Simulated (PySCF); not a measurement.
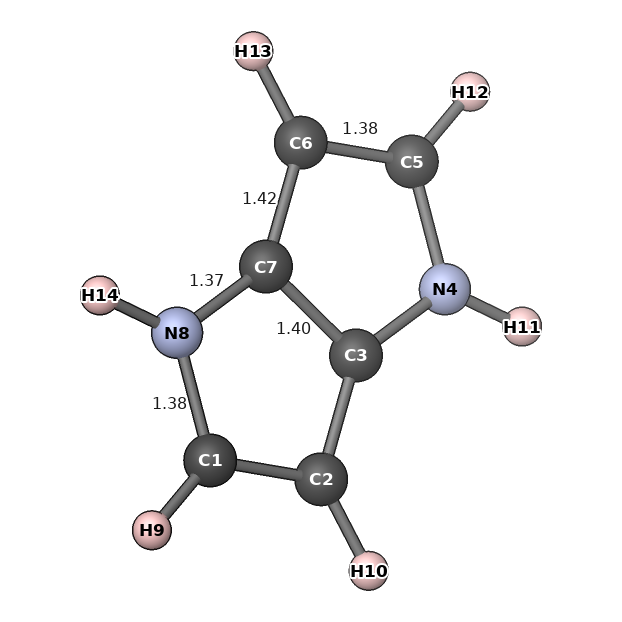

The numbers beside the sticks are distances in Å. Sticks don't show bond order. The geometry was computed by an optimisation with PBE0-D3(BJ)/def2-SVP. No frequency run is at hand to confirm it as a minimum.

Question: Which of the marked bonds are single, double, triple or aromatic?

Answer: C1–N8 aromatic; C3–C7 aromatic; C5–C6 aromatic; C6–C7 aromatic; C7–N8 aromatic.

Question: Give the structure as SMILES.

Answer: c1cc2[nH]ccc2[nH]1

Time and hardware: the PBE0-D3(BJ)/def2-SVP geometry optimisation behind this (14 atoms in its input) took 26 s on one thread (processor not recorded).
